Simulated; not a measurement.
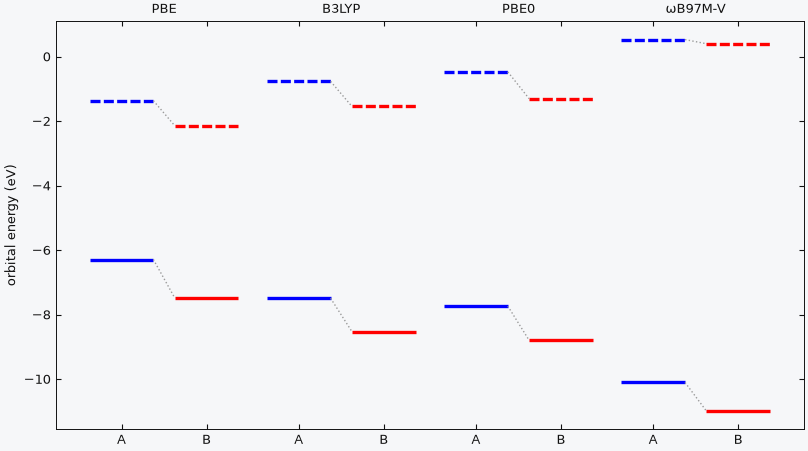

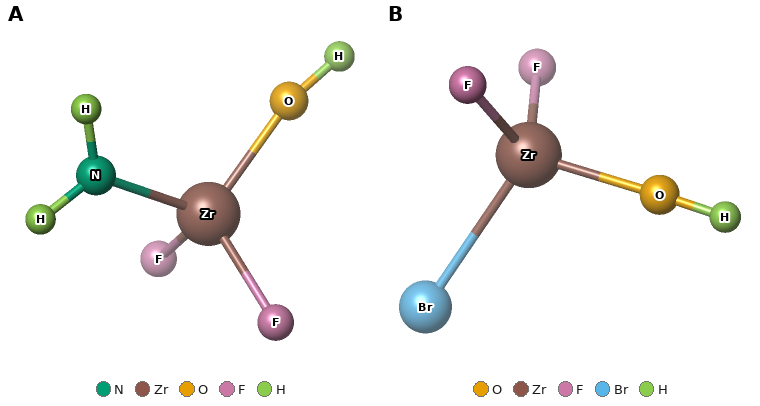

One change: A, ZrNH₃OF₂ (SMILES [NH2][Zr]([OH])([F])[F]), becomes B, ZrHOBrF₂ (SMILES [OH][Zr]([F])([F])[Br]). NH₂ on Zr is replaced by Br. HOMO (solid) and LUMO (dashed) computed in def2-TZVPP at PBE0-D4/def2-TZVP geometries, both minima by their frequencies, gas phase. Empty levels above zero depend strongly on the basis.

Question: What does the change do to HOMO and LUMO?

Answer: PBE: the HOMO falls by 1.19 eV, the LUMO falls by 0.77 eV, and the separation goes from 4.92 to 5.34 eV. B3LYP: the HOMO falls by 1.03 eV, the LUMO falls by 0.77 eV, and the separation goes from 6.72 to 6.98 eV. PBE0: the HOMO falls by 1.06 eV, the LUMO falls by 0.83 eV, and the separation goes from 7.26 to 7.49 eV. ωB97M-V: the HOMO falls by 0.88 eV, the LUMO falls by 0.13 eV, and the separation goes from 10.63 to 11.39 eV.

Question: Do the functionals agree on the effect?

Answer: They agree on the direction for both levels; the HOMO shift lies between −1.19 and −0.88 eV and the LUMO shift between −0.83 and −0.13 eV, while the separations themselves differ by up to 6.0 eV between functionals.

Caveats: core potentials past krypton.
